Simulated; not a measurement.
# Quasiparticle gap of In2S3 (alpha (ferroelectric) quintuple layer), part 2 of 2

Wanted: the gap of In2S3 (alpha (ferroelectric) quintuple layer) with a many-body correction, and the time that it takes.

PBE, then G0W0 on it, plane waves, PAW. Known limits of the many-body steps: finite bands, screening cutoff and k mesh; no spin-orbit coupling in G0W0; d shells not analysed; screening cutoff under 40 eV in some runs; crude mesh.

So far. Step 3 (The PBE band structure): Over mesh and path the gap is 1.163 eV, from k = (0.000, 0.167, 0.000) to k = Γ. The least direct gap found is 1.239 eV, at k = Γ.

In doubt: masses and optical values from hybrid runs of this build are listed as unsure (in some of the runs), which bears on the screening that GW takes from such a start.

**4. The quasiparticle correction**

G0W0 replaces the xc potential by a self-energy built once from the orbitals of the start. Levels are corrected in the window of bands that the input names, at points of the mesh.

This step: G0W0 on PBE, plane waves, PAW.

Input file input.yaml:

```yaml
crystal:
  lattice:
    - [3.9280832381, 0.0, 0.0]
    - [-1.9640416191, 3.4018198724, 0.0]
    - [0.0, 0.0, 36.0]
  atoms:
    - { symbol: S, position: [0.0, 0.0, 0.5887208904] }
    - { symbol: In, position: [0.3333333333, 0.6666666667, 0.5569093653] }
    - { symbol: S, position: [0.3333333333, 0.6666666667, 0.489955579] }
    - { symbol: In, position: [0.6666666667, 0.3333333333, 0.4447571059] }
    - { symbol: S, position: [0.0, 0.0, 0.4112791096] }
  periodic: [true, true, false]
kpoints:
  mp_grid: { grid: [6, 6, 1] }
hamiltonian:
  xc: pbe
scf:
  occupations: { method: fixed }
  convergence: { dr2_threshold: 1.0e-10 }
gw:
  n_empty_bands: 572
  ecut_chi: 65.0
  qp_bands: [v2, c2]
  qp_kpoints: band_edges
  screening: { model: contour_deformation }
```

Started as:

```sh
dft run input.yaml --threads 8 --pin off --max-ram 17510MiB --backend cpu --events-out ev --progress --plain --runs-dir out
```

Numbers of over 12 decimals in the logs are rounded to 6 here.

The program printed:

```text
[...]
Crystal: 5 atoms, lattice volume = 481.055 Å³
Basis set: ecut = 420 eV, 9529 PW (Γ)
Bands: 27, of which v1, the nominal top of the filled ones, is band 22 counted from 1 (21 counted from 0)
Symmetry: 6 space group operations
[...]
k-points: 7 of 36 (time reversal used)
[...]
SCF iter   1: F=—  HF=-13904.572813 eV  |F-HF|=—  |Δ(HF+E_count)|=         —  Δρ=7.00e-4  dr2=7.18e-3  ethr=1.77e-3  ⟨swp⟩=7.1  Hψ=939  notcnv=0  defer=21
[...]
SCF iter  11: F=-13904.574140 eV  HF=-13904.574140 eV  |F-HF|=8.73e-11  |Δ(HF+E_count)|=  2.86e-10  Δρ=6.63e-8  dr2=9.33e-11  ethr=1.00e-12  ⟨swp⟩=18.9  Hψ=1123  notcnv=0
SCF 1 converged in 11 iterations: F = -13904.574140 eV  dr2 = 9.33e-11
[...]
G₀W₀ screening: q 1/7
[... further progress lines ...]
SCF converged after 11 iterations
Free energy (F): -13904.574140 eV
[...]
Internal energy: -13904.574140 eV  (E = F + TS)
E sigma→0 (E₀):  -13904.574140 eV
Fermi energy:    -6.335287 eV
[...]
--- Band table (eV; the first three rows and the last of 7) ---
  k-point 0: bands = [... 18 lower, -6.7152, -6.7152, -6.4116, -6.4116, -5.1724, -3.7083, -2.0898 (-2.0898°), -1.1166, ... 1 higher]
  k-point 1: bands = [... 18 lower, -7.2446, -7.1597, -6.7779, -6.3353, -4.3411, -3.0722, -2.0055 (-2.0055°), -1.2303, ... 1 higher]
  k-point 2: bands = [... 18 lower, -7.8755, -7.7443, -6.8060, -6.4055, -4.0617, -3.4859, -2.6836, -0.9171, ... 1 higher]
  k-point 6: bands = [... 18 lower, -8.3576, -8.2989, -7.6718, -6.4845, -3.4069, -3.2731, -1.8683, -0.9536, ... 1 higher]
  ° read free of the cell's end (the report's vacuum.weakly_bound_levels)
--- G₀W₀: contour deformation, 6 samples at zero and on the imaginary axis and 2 off it, 36 q-points, 572 empty bands' worth ---
  eigenvalues of the whole cell's RPA ε∞ on this k-mesh (on a slab, of 1 + 4πα/V) = 1.2104, 2.5155, 2.5155; static W/v taken at q = 0 is 0.563097
  gw.qp_kpoints: band_edges: 7 of 7 stored k-points solved, in 1 pass; an edge of the gap read off the rows below is read off those points alone
    ik  band        ε_KS         Σx   Σc(E_QP)       V_xc       Z   E_QP_lin       E_QP  E_QP is
     0    21     -6.4116   -18.6036     2.1187   -15.9678  0.7271    -6.9370    -6.9287  root
     0    22     -6.4116   -18.6036     2.1187   -15.9678  0.7271    -6.9370    -6.9287  root
     0    23     -5.1724   -10.1084    -2.8175   -13.5600  0.7713    -4.5301    -4.5383  root
     0    24     -3.7083   -10.0135    -3.3036   -14.0154  0.7729    -2.9986    -3.0101  root
     1    21     -6.7779   -17.5937     2.3765   -14.6386  0.7132    -7.3706    -7.3565  root
     1    22     -6.3353   -18.4428     2.1317   -15.7883  0.7300    -6.8660    -6.8580  root
     1    23     -4.3411   -10.5877    -3.1320   -14.4803  0.7618    -3.5655    -3.5805  root
     1    24     -3.0722   -10.4096    -3.4991   -14.6863  0.7585    -2.2752    -2.2945  root
     2    21     -6.8060   -17.5079     2.4311   -14.4948  0.7053    -7.4041    -7.3879  root
     2    22     -6.4055   -18.3879     2.1787   -15.6652  0.7297    -6.9585    -6.9495  root
     2    23     -4.0617    -9.6867    -3.3645   -13.8174  0.7678    -3.2795    -3.2955  root
     2    24     -3.4859    -9.5292    -3.4428   -13.7026  0.7651    -2.7401    -2.7552  root
     3    21     -6.7879   -17.4590     2.4456   -14.4284  0.7036    -7.3894    -7.3729  root
     3    22     -6.4608   -18.3801     2.2056   -15.6195  0.7292    -7.0254    -7.0158  root
     3    23     -4.2470    -9.3547    -3.2831   -13.3518  0.7723    -3.5204    -3.5330  root
     3    24     -3.7981    -9.6274    -3.3351   -13.6976  0.7691    -3.0490    -3.0630  root
     4    21     -6.9315   -17.8809     2.1943   -15.1292  0.7213    -7.5018    -7.4888  root
     4    22     -6.6221   -17.6761     2.3617   -14.7269  0.7164    -7.2230    -7.2097  root
     4    23     -3.7057   -10.9151    -3.4560   -15.2404  0.7532    -2.8125    -2.8365  root
     4    24     -3.0154    -9.9069    -3.5498   -14.2192  0.7557    -2.2335    -2.2530  root
     5    21     -7.1866   -17.7066     2.2821   -14.8429  0.7149    -7.7815    -7.7683  root
     5    22     -6.5422   -17.7078     2.3840   -14.7379  0.7140    -7.1416    -7.1281  root
     5    23     -3.6198   -10.3083    -3.4568   -14.5968  0.7599    -2.7671    -2.7881  root
     5    24     -3.3843    -9.5928    -3.4196   -13.7563  0.7620    -2.6242    -2.6405  root
     6    21     -7.6718   -17.7181     2.2577   -14.8820  0.7162    -8.2670    -8.2501  root
     6    22     -6.4845   -17.7127     2.4178   -14.7092  0.7120    -7.0838    -7.0702  root
     6    23     -3.4069    -8.8273    -3.3706   -12.8606  0.7679    -2.7324    -2.7443  root
     6    24     -3.2731   -10.5175    -3.6821   -15.1146  0.7536    -2.3284    -2.3581  root
```

Run time: 2.8 min. Hardware: 8 threads of Intel Xeon 6975P-C (Granite Rapids), shared host; peak memory 13 GiB; 19 min of CPU time.

Numbers from this step:

```yaml
bands_summed: 594
plane_waves_in_the_screening_matrix: 605
q_points_in_the_mesh: 36
g0w0_gap_over_the_corrected_points: 2.320 eV
k_of_the_valence_top: 0, 0.1667, 0
k_of_the_conduction_bottom: 0, 0, 0
starting_gap_on_the_mesh: 1.163 eV
z_at_the_valence_top: 0.7300
z_at_the_conduction_bottom: 0.7713
least_direct_g0w0_gap_over_the_corrected_points: 2.390 eV
```

Over all 7 irreducible mesh points the G0W0 gap is 2.320 eV, from k = (0.000, 0.167, 0.000) to k = Γ. The PBE gap of this run on the mesh is 1.163 eV. The two states that bound the G0W0 gap lie that far apart at the start, so the correction of the gap is 2.320 − 1.163 = +1.157 eV.

Labels follow the order of the start: v1 is the top filled band, c1 the lowest empty one; levels that stay degenerate share a row, the window can cut a multiplet, doubted levels are not marked in this list, bands outside the window were not corrected, and the list may be a part of the corrected levels. The levels before and after the correction (eV, zero at the valence-band top of each column):

|  | conduction bottom | valence top |
| --- | --- | --- |
| Kohn-Sham | 1.16 | 0.00 |
| G0W0 | 2.32 | 0.00 |

|  | level | occupation | energy (eV) |
| --- | --- | --- | --- |
| Kohn-Sham | Γ v2-v1 | 2 | -0.076 |
| Kohn-Sham | Γ c1 | 0 | 1.163 |
| Kohn-Sham | Γ c2 | 0 | 2.627 |
| Kohn-Sham | (0 0.167 0) v2 | 2 | -0.443 |
| Kohn-Sham | (0 0.167 0) v1 | 2 | 0.000 |
| Kohn-Sham | (0 0.167 0) c1 | 0 | 1.994 |
| Kohn-Sham | (0 0.167 0) c2 | 0 | 3.263 |
| G0W0 | Γ v2-v1 | 2 | -0.071 |
| G0W0 | Γ c1 | 0 | 2.320 |
| G0W0 | Γ c2 | 0 | 3.848 |
| G0W0 | (0 0.167 0) v2 | 2 | -0.498 |
| G0W0 | (0 0.167 0) v1 | 2 | 0.000 |
| G0W0 | (0 0.167 0) c1 | 0 | 3.278 |
| G0W0 | (0 0.167 0) c2 | 0 | 4.563 |

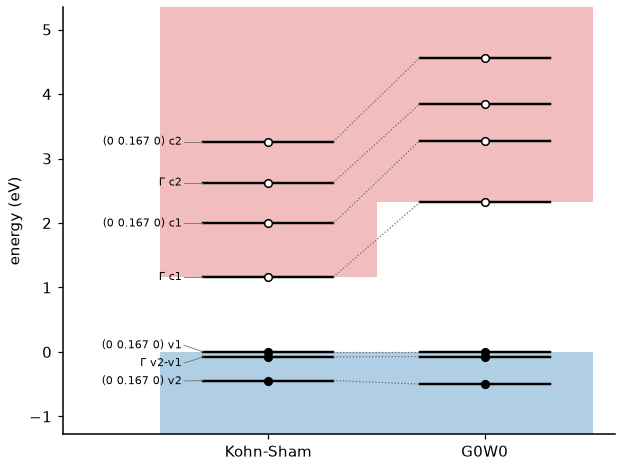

Levels before and after the correction. Shaded: valence and conduction bands. Filled marks are occupied levels, open marks empty ones.

The parts of the quasiparticle energy for the two states that bound the G0W0 gap, in eV on the run's own scale (QP = start + Σx + Σc − Vxc, with Σc at the quasiparticle energy):

| edge | k | band | start | Σx | Σc | Vxc | Z | QP |
| --- | --- | --- | --- | --- | --- | --- | --- | --- |
| valence top | (0.000, 0.167, 0.000) | 22 | −6.335 | −18.443 | 2.132 | −15.788 | 0.730 | −6.858 |
| conduction bottom | Γ | 23 | −5.172 | −10.108 | −2.817 | −13.560 | 0.771 | −4.538 |

**5. Spin-orbit coupling**

This run has two-component orbitals with spin-orbit coupling.

This step: DFT, PBE with spin-orbit coupling, plane waves, PAW.

input.yaml, the sections that differ from step 4:

```yaml
kpoints:
  mp_grid: { grid: [6, 6, 1] }
  band_path:
    path:
      - [0, 0, 0]
      - [0.5, 0, 0]
      - [0.3333333333333, 0.3333333333333, 0]
      - [0, 0, 0]
    npoints: 10
scf:
  occupations: { method: fermi_dirac, width: 0.02 }
  n_extra_bands: 10
magnetization:
  noncollinear: true
  spin_orbit: true
output:
  eigenvalues: true
  forces: true
  stress: true
  write_density: true
  write_potential: true
  elf: true
  volumetric_format: npy
# crystal, hamiltonian: as in step 4
# gw: removed
```

The program printed:

```text
[...]
non-collinear run that drives no moment, with spin-orbit: no starting moment large enough to seed its density (crystal.atoms[].spin), no starting occupations that ask for one, no magnetisation constraint and no magnetic field, so the semilocal B_xc is pinned to zero
Crystal: 5 atoms, lattice volume = 481.055 Å³
Basis set: ecut = 420 eV, 9529 PW (Γ), exchange–correlation on 54×54×486 points (8 copies of the dense FFT grid, shifted against one another)
Bands: 54, of which v1, the nominal top of the filled ones, is band 44 counted from 1 (43 counted from 0)
Symmetry: 6 space group operations + 6 with time reversal
[...]
k-points: 7 of 36 (time reversal used)
Projection manifold: j_resolved (fully-relativistic pseudo-atomic orbitals)
[...]
SCF iter   1: F=—  HF=-13909.734331 eV  |F-HF|=—  |Δ(HF+E_count)|=         —  Δρ=2.14e-2  dr2=4.85e0  dr2_m=0.00e0 (ungated)  ethr=3.10e-3  |M|=0.00e0 ∫|m|=0.00e0 μB  |m|>n=0.0e0 m-floor=0.0e0 τ_xc=0.0e0  β_m=0.30  ⟨swp⟩=13.9  Hψ=2552  notcnv=0
[...]
spin=Noncollinear: Resta preconditioning applied to the charge; magnetization (m_x, m_y, m_z) channels mix plain (no charge-response kernel on spin).
SCF iter   2: F=—  HF=-13908.635663 eV  |F-HF|=—  |Δ(HF+E_count)|=    1.10e0  Δρ=1.21e-2  dr2=1.02e0  dr2_m=0.00e0 (ungated)  ethr=3.10e-3  |M|=0.00e0 ∫|m|=0.00e0 μB  |m|>n=0.0e0 m-floor=0.0e0 τ_xc=0.0e0  β_m=0.37  ⟨swp⟩=4.7  Hψ=883  notcnv=0  defer=30
[...]
SCF iter  10: F=-13908.427140 eV  HF=-13908.427140 eV  |F-HF|=1.08e-9  |Δ(HF+E_count)|=   2.87e-7  Δρ=2.33e-6  dr2=5.13e-8  dr2_m=0.00e0 (ungated)  ethr=2.27e-10  |M|=0.00e0 ∫|m|=0.00e0 μB  |m|>n=0.0e0 m-floor=0.0e0 τ_xc=0.0e0  ⟨swp⟩=29.6  Hψ=4926  notcnv=0
SCF 1 converged in 10 iterations: F = -13908.427140 eV  dr2 = 5.13e-8
[...]
SCF converged after 10 iterations
Magnetization: |M| = 0.0000 μB,  M = (+0.0000, +0.0000, +0.0000) μB
Absolute magnetization: 0.0000 μB (∫|m|)
  site 0: m = (+0.0000, +0.0000, +0.0000) μB, |m| = 0.0000 μB  (R = 1.05 Å)
  site 1: m = (+0.0000, +0.0000, +0.0000) μB, |m| = 0.0000 μB  (R = 0.99 Å)
  site 2: m = (+0.0000, +0.0000, +0.0000) μB, |m| = 0.0000 μB  (R = 0.99 Å)
  site 3: m = (+0.0000, +0.0000, +0.0000) μB, |m| = 0.0000 μB  (R = 1.06 Å)
  site 4: m = (+0.0000, +0.0000, +0.0000) μB, |m| = 0.0000 μB  (R = 1.06 Å)
Free energy (F): -13908.427140 eV
[...]
Internal energy: -13908.427140 eV  (E = F + TS)
E sigma→0 (E₀):  -13908.427140 eV
Fermi energy:    -5.733312 eV
[...]
--- Forces (eV/Å), atoms counted from 1 ---
  atom   1  S     -0.00000000    -0.00000000    -0.00594631
  atom   2  In     0.00000000     0.00000000     0.00116187
  atom   3  S     -0.00000000    -0.00000000    -0.00036446
  atom   4  In    -0.00000000    -0.00000000    -0.00231812
  atom   5  S      0.00000000     0.00000000     0.00747039
  max |Σ_I F_I| component: 3.38e-6 eV/Å
--- 2D stress c σ (N/m, compression-positive) ---
       -0.010681       0.000000       0.000000
        0.000000      -0.010681       0.000000
        0.000000       0.000000       0.000000
  P = ½ c Tr σ = -0.0107 N/m
--- Band table (eV; the first three rows and the last of 7) ---
  k-point 0: bands = [... 40 lower, -6.4370, -6.4370, -6.3835, -6.3835, -5.1704, -5.1704, -3.7085, -3.7085, ... 6 higher]
  k-point 1: bands = [... 40 lower, -6.7885, -6.7621, -6.3337, -6.3321, -4.3400, -4.3372, -3.0901, -3.0558, ... 6 higher]
  k-point 2: bands = [... 40 lower, -6.8115, -6.7999, -6.4037, -6.4027, -4.0662, -4.0546, -3.4903, -3.4776, ... 6 higher]
  k-point 6: bands = [... 40 lower, -7.6718, -7.6691, -6.4885, -6.4791, -3.4286, -3.3867, -3.2783, -3.2587, ... 6 higher]
  ° read free of the cell's end (the report's vacuum.weakly_bound_levels)
```

Run time: 22 s. Hardware: 8 threads; peak memory 3.1 GiB.

This step gave:

| Item | Value |
| --- | --- |
| filled bands | 44 |
| gap | 1.162 eV |
| valence top at | k = (0.000, 0.167, 0.000) |
| conduction bottom at | Γ |
| least direct gap | 1.213 eV |
| cell height | 36 Å |
| thickness between outer atoms | 6.388 Å |
| ionisation potential (top face) | 5.625 eV |
| electron affinity (top face) | 4.463 eV |

Over mesh and path the gap is 1.162 eV, from k = (0.000, 0.167, 0.000) to k = Γ. The least direct gap found is 1.213 eV, at k = Γ. PBE+SOC against PBE: 1.162 − 1.163 = −0.001 eV, with the same mesh, set of files (read in its fully relativistic form for the spin-orbit run) and cutoff, and both edges at the same k points.

**6. Side by side**

Each gap is the least one over the points named; times are wall times on shared hosts, not benchmarks. A G0W0 time includes the run's own self-consistent start. Rows marked * are further runs, not shown as steps, whose inputs differ from the G0W0 step on the same start in the columns given; solver thresholds can differ too.

| level | mesh | files, cutoff | bands summed, screening | points | gap (eV) | valence top | conduction bottom | least direct gap (eV) | time |
| --- | --- | --- | --- | --- | --- | --- | --- | --- | --- |
| PBE | 6×6×1 | soft_2 PAW, 420 eV | - | mesh and path | 1.163 | (0.000, 0.167, 0.000) | Γ | 1.239 | 2.8 s |
| PBE+SOC | 6×6×1 | soft_2 PAW, 420 eV | - | mesh and path | 1.162 | (0.000, 0.167, 0.000) | Γ | 1.213 | 22 s |
| G0W0@PBE* | 6×6×1 | soft_2 PAW, 420 eV | 116, 19.5 eV | all 7 irreducible mesh points | 2.379 | (0.000, 0.167, 0.000) | Γ | 2.455 | 17 s |
| G0W0@PBE* | 6×6×1 | soft_2 PAW, 420 eV | 288, 39 eV | all 7 irreducible mesh points | 2.292 | (0.000, 0.167, 0.000) | Γ | 2.367 | 74 s |
| G0W0@PBE | 6×6×1 | soft_2 PAW, 420 eV | 594, 65 eV | all 7 irreducible mesh points | 2.320 | (0.000, 0.167, 0.000) | Γ | 2.390 | 2.8 min |
| G0W0@PBE* | 6×6×1 | soft_2 PAW, 420 eV | 1073, 97.5 eV | all 7 irreducible mesh points | 2.353 | (0.000, 0.167, 0.000) | Γ | 2.420 | 14 min |
| G0W0@PBE* | 3×3×1 | soft_2 PAW, 420 eV | 288, 39 eV | all 3 irreducible mesh points | 2.025 | (0.000, 0.333, 0.000) | Γ | 2.039 | 15 s |

**7. What came out**

| Item | Value |
| --- | --- |
| PBE gap over mesh and path | 1.163 eV, from k = (0.000, 0.167, 0.000) to k = Γ |
| G0W0@PBE gap over all 7 irreducible mesh points | 2.320 eV, from k = (0.000, 0.167, 0.000) to k = Γ |
| PBE+SOC gap over mesh and path | 1.162 eV |
| GW settings | 6×6×1 mesh, 572 empty bands, screening to 65 eV |
| known limits | finite bands, screening cutoff and k mesh; no spin-orbit coupling in G0W0; d shells not analysed; screening cutoff under 40 eV in some runs; crude mesh |

What this shows: Over all 7 irreducible mesh points the G0W0 gap is 2.320 eV, from k = (0.000, 0.167, 0.000) to k = Γ. The PBE gap of this run on the mesh is 1.163 eV. The two states that bound the G0W0 gap lie that far apart at the start, so the correction of the gap is 2.320 − 1.163 = +1.157 eV. The valence state moves by −6.858 − (−6.335) = −0.523 eV and the conduction state by −4.538 − (−5.172) = +0.634 eV, on the run's own scale; with 116 bands the edge states move by −0.120 and +1.096 eV, so the split between the edges depends on the bands and cutoff. Both edges that PBE shows over mesh and path lie at k points where levels were corrected. Levels at other points were not corrected, so a lower G0W0 gap elsewhere in the zone is not ruled out. From 116 bands and 19.5 eV to 1073 bands and 97.5 eV the gap moves by 2.353 − 2.379 = −0.026 eV (rung by rung 2.379, 2.292, 2.320, 2.353 eV); bands and screening cutoff rise together, so their parts are not told apart. A line in one over the bands through the two highest rungs gives 2.353 + (2.353 − 2.320) × 594 / (1073 − 594) = 2.394 eV, and through the pair below 2.320 + (2.320 − 2.292) × 288 / (594 − 288) = 2.346 eV. The two differ by 0.048 eV, not under the 0.030 eV asked, so the law does not hold well over these rungs and the limit is not known. With the 3×3×1 mesh in place of the 6×6×1 mesh and all else as in the G0W0@PBE row with 288 bands, the gap differs by 2.025 − 2.292 = −0.267 eV, and that of the start by 1.227 − 1.163 = +0.064 eV; an edge lies at another k point, so this need not be the shift of one pair of states. G0W0 on other starts in this series, not shown as steps and not all at these settings: 2.734 eV on HSE06 (6×6×1, soft_2 PAW, 288 bands, 39 eV). PBE+SOC against PBE: 1.162 − 1.163 = −0.001 eV, with the same mesh, set of files (read in its fully relativistic form for the spin-orbit run) and cutoff, and both edges at the same k points. What spin-orbit coupling does to the G0W0 levels was not computed, so no sum with the G0W0 gap is formed. The G0W0 runs are scalar-relativistic. One-shot GW is known to converge slowly in bands for compounds with shallow d shells. The cell holds In; the filling of the d shell and its place against the gap were not analysed here. G0W0 is shown with one set of atomic data (soft_2 PAW), so the error from the files is not known here. A screening cutoff under 40 eV is crude: G0W0@PBE with 116 bands at 19.5 eV and G0W0@PBE with 288 bands at 39 eV. The 3×3×1 mesh is crude for this cell: the images of its supercell lie only 12 Å apart.

[Paths, hosts, dates, memory and timing lines, banners, echoed tables and standing remarks are left out of the program output.]

[Logs are printed without paths, hosts, clocks, repeated set-up lines and the standing remarks that a program may print on its own settings, such as how far it seeks lower states.]

[Runs of the session that timed out or met a known fault of the program may be left out.]

[Cells called generated may have been cut or substituted from an entry of the Crystallography Open Database or the Materials Project.]

[Hosts, paths, dates, database ids (printed as entryN), source tags and the programs' standing remarks are cut or masked in the printed files.]
